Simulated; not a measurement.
A series of calculations on GeH3O2BrCl2

### Relaxation

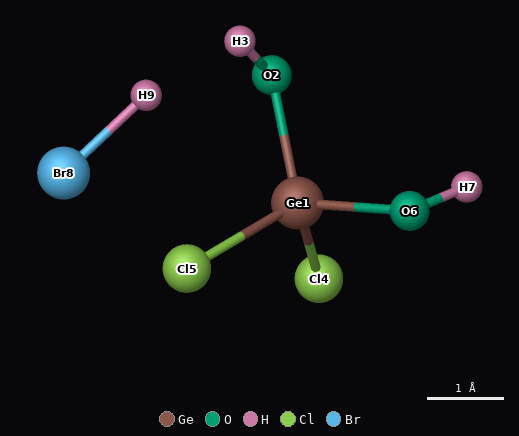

Starting structure of GeH$_{3}$O$_{2}$BrCl$_{2}$. The picture is a ball-and-stick view, seen at a tilt.

The run was meant to prepare an end point of a later path (reaction) calculation, from a guessed geometry; whether the relaxed structure still is that end point isn't judged here.

Theory: RKS PBE/def2-SVP.

Input file:
```yaml
crystal:
  periodic: [false, false, false]
  atoms:
    - { symbol: Ge, position_ang: [-0.231514, -0.143557, 0.060259] }
    - { symbol: O, position_ang: [-0.147833, -0.152979, 1.83911] }
    - { symbol: H, position_ang: [-0.958286, 0.244799, 2.218516] }
    - { symbol: Cl, position_ang: [1.788746, -0.401289, -0.624184] }
    - { symbol: Cl, position_ang: [-1.254546, 1.570323, -0.728495] }
    - { symbol: O, position_ang: [-1.232678, -1.50069, -0.50972] }
    - { symbol: H, position_ang: [-0.817236, -2.348247, -0.254531] }
    - { symbol: Br, position_ang: [1.603631, 2.674733, 1.37892] }
    - { symbol: H, position_ang: [1.372417, 1.409206, 2.164824] }
basis:
  gaussian: { orbitals: def2-SVP }
hamiltonian:
  xc: pbe
relax:
  f_tol: 0.03
  max_steps: 50
```

Run as
```bash
dft run input.yaml --threads 4 --pin off --max-ram 5120MiB --backend cpu --events-out ev --progress --plain --runs-dir out
```

### What does the optimiser find from here?

The largest move after the best rigid fit is that of Br8, 1.40 Å. By element the largest moves are Br 1.40 Å, Cl 0.71 Å, O 0.58 Å, H 0.45 Å, Ge 0.30 Å. Near-neighbour distances that change, for instance: Br8–H9 1.508 → 1.458 Å, Ge1–O2 1.781 → 1.797 Å, Ge1–O6 1.780 → 1.774 Å. Among the angles between lasting bonds that change: O2–Ge1–Cl5 113.2° → 110.2°, Cl4–Ge1–O6 109.6° → 112.2°, Cl5–Ge1–O6 102.9° → 105.5°. After 17 geometry steps the energy has fallen by 5.19 kcal/mol. Largest force component: 1 eV/Å at the start, 0.019 eV/Å at the end. The forces were under the threshold at step 10 (counted from 0), but the run went on from there.

The structure at the end:

```xyz
9

Ge   -0.3946   -0.1955   -0.1808
O    -0.0589    0.3136    1.5098
H    -0.8795    0.5997    1.9603
Cl    1.5455   -0.2858   -1.0915
Cl   -1.7093    1.2075   -1.1297
O    -1.2387   -1.7542   -0.2457
H    -0.6290   -2.4801   -0.0058
Br    2.1974    2.4753    2.6354
H     1.2897    1.4719    2.0926
```

After the run, drawn alike:

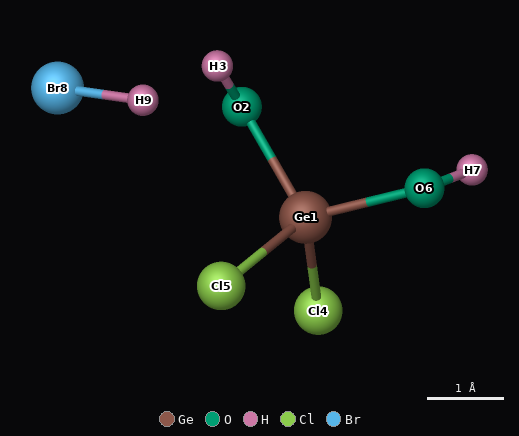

Limits of the set-up: the start holds two separate molecules, 2.2 Å apart at their closest, whose relative position is a soft coordinate and is computed without a dispersion correction.

### Relaxation

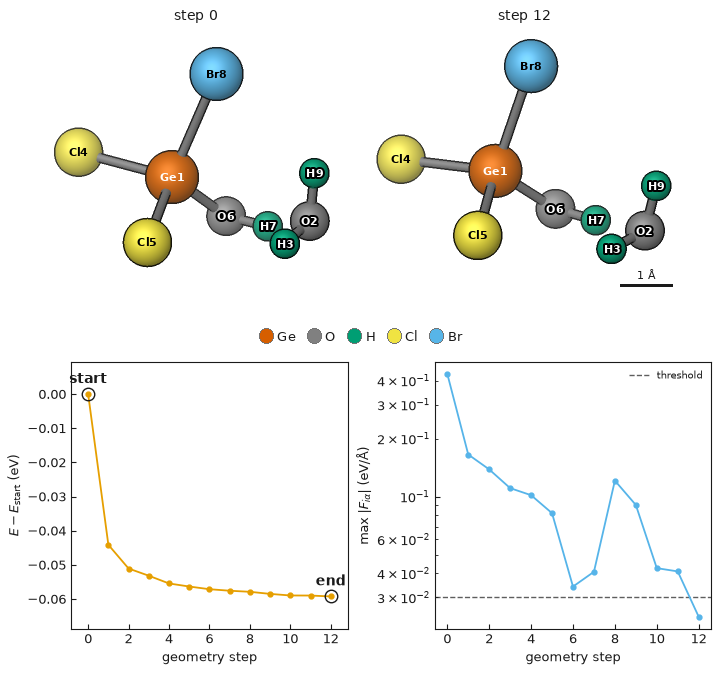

First and last geometry of a relaxation of GeH3O2BrCl2, with the history of the run. The picture is a ball-and-stick view, seen at a tilt.

The run was meant to prepare an end point of a later path (reaction) calculation, from a guessed geometry; whether the relaxed structure still is that end point isn't judged here.

Theory: RKS PBE/def2-SVP. Settings: no spin polarisation; force threshold 0.03 eV/Å; at most 50 steps.

Question: Did the run converge, and what did it change?

Answer: It converged. The energy falls by 0.059 eV in 12 geometry steps. Largest force component: 0.43 eV/Å at the start, 0.024 eV/Å at the end. The atom that moves furthest after the best rigid fit is H9 (0.37 Å). Largest moves by element: H 0.37 Å, Br 0.32 Å, O 0.24 Å, Cl 0.19 Å, Ge 0.15 Å. Some distances before and after: Ge1–Br8 2.384 → 2.321 Å, O2–H9 0.991 → 0.977 Å, Ge1–Cl5 2.183 → 2.191 Å, O6–H7 0.999 → 1.005 Å. Bond angles that change, for instance: Ge1–O6–H7 102.5° → 105.5°, Cl5–Ge1–O6 113.4° → 110.4°, Cl4–Ge1–Br8 107.5° → 110.0°.

### Path

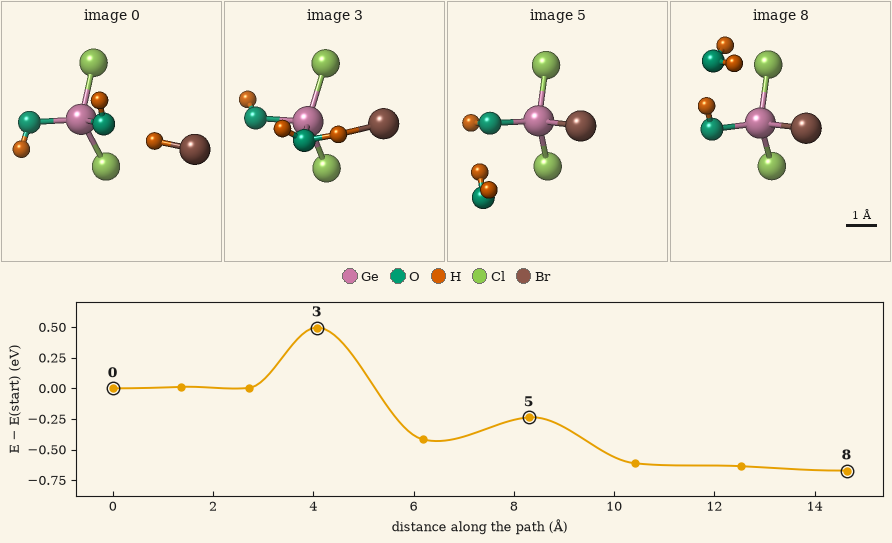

A nudged-elastic-band calculation for GeH3O2BrCl2. Images are numbered from 0 (start) to 8 (end). Style: ball-and-stick. Shown at a tilt.

Computed with RKS PBE/def2-SVP. Set-up: 7 movable images; climbing image; force threshold 0.05 eV/Å; iteration limit 60; starting path through a guess of the saddle point.

Describe the mechanism and the energy profile.

Answer. The path has more than one stage, and so few images may leave a stage unresolved. Breaking: Br–H (1.46 → 3.43 Å), Ge–O (1.80 → 3.30 Å). Forming: Br–Ge (4.67 → 2.32 Å), H–O (1.87 → 0.98 Å). The energy climbs by 0.50 eV to image 3 and then falls by 1.17 eV, so the end point sits at −0.67 eV. The profile has 3 maxima (images 1, 3, 5) with a dip at image 4 (−0.42 eV), so the process runs in steps. The band converged in 54 iterations. The largest component of the band force went from 34 to 0.039 eV/Å. The climbing image converged on the top of the path. Its vibrational analysis gives one imaginary mode (428i cm⁻¹), as a transition state must have.

Cost: 10 min on 4 threads of Arm Neoverse V2 (shared host), peak memory 0.21 GiB.
